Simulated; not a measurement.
System: C$_{2}$H$_{7}$NSi.

Input

```
crystal:
  periodic: [false, false, false]
  atoms:
    - {symbol: H, position_ang: [-0.887200, 2.103878, -0.537431]}
    - {symbol: C, position_ang: [1.228387, 0.615042, -0.732139]}
    - {symbol: C, position_ang: [0.061022, 0.342717, -0.134733]}
    - {symbol: Si, position_ang: [-0.189013, -1.334612, 0.661106]}
    - {symbol: N, position_ang: [-0.957690, 1.269283, 0.025792]}
    - {symbol: H, position_ang: [1.433050, 1.583557, -1.182754]}
    - {symbol: H, position_ang: [2.018051, -0.122586, -0.771645]}
    - {symbol: H, position_ang: [-0.245871, -1.218881, 2.142732]}
    - {symbol: H, position_ang: [-1.488291, -1.911104, 0.210864]}
    - {symbol: H, position_ang: [0.922871, -2.231752, 0.264335]}
    - {symbol: H, position_ang: [-1.895517, 0.904457, 0.053774]}
basis:
  gaussian: {orbitals: def2-TZVPP}
hamiltonian: {xc: pbe0, dispersion: d4}
output: {orbitals: {seedname: orbitals}}
```

Run with:

```sh
dft run in.yaml --threads 4 --pin off --events-out ev --progress --plain --max-ram 9574MiB
```

The product side of a reaction path; geometry: PBE0-D4/def2-TZVP.

All numbers below come from an electronic-structure code, RKS PBE0-D4/def2-TZVPP.

> What will maps of the electron density and electron localisation function show?

C–C (1.34 Å): ρ is about 2.3 e/Å³ halfway; the ELF peaks at about 0.95 between the atoms: a short, multiple covalent bond.
C–N (1.39 Å): ρ at the midpoint is about 2.2 e/Å³; the ELF peaks at about 0.90 between the atoms: a covalent bond.
C–Si (1.87 Å): ρ at the midpoint is about 0.98 e/Å³; the ELF peaks at about 0.95 between the atoms (a covalent bond).
N–H (1.01 Å): ρ is about 2.9 e/Å³ halfway; the ELF climbs to about 1 towards the hydrogen, as it does in any bond to H: a covalent bond by its length.

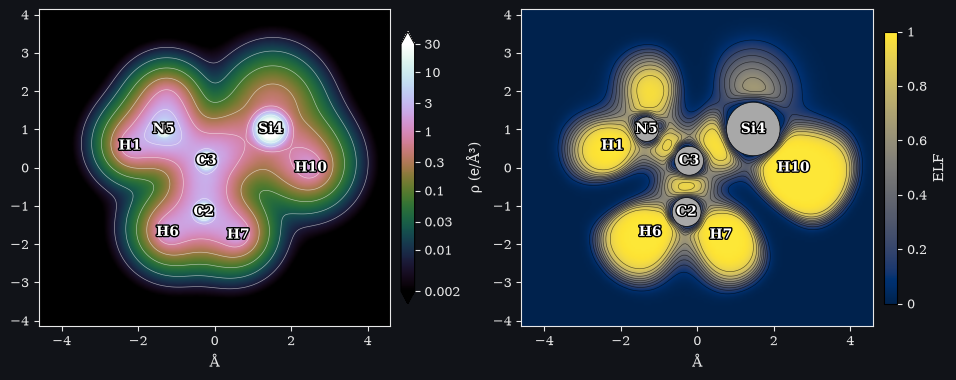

Computed electron density and electron localisation function on the plane of atoms C3, C2 and H6, in this order. Grey discs cover the atomic cores in the ELF map. 

Run time: a run of the PBE0-D4/def2-TZVPP calculation behind this (11 atoms in its input) took 3.1 s on 4 threads of Arm Neoverse V1. The host was shared with other jobs. The program was a development build.
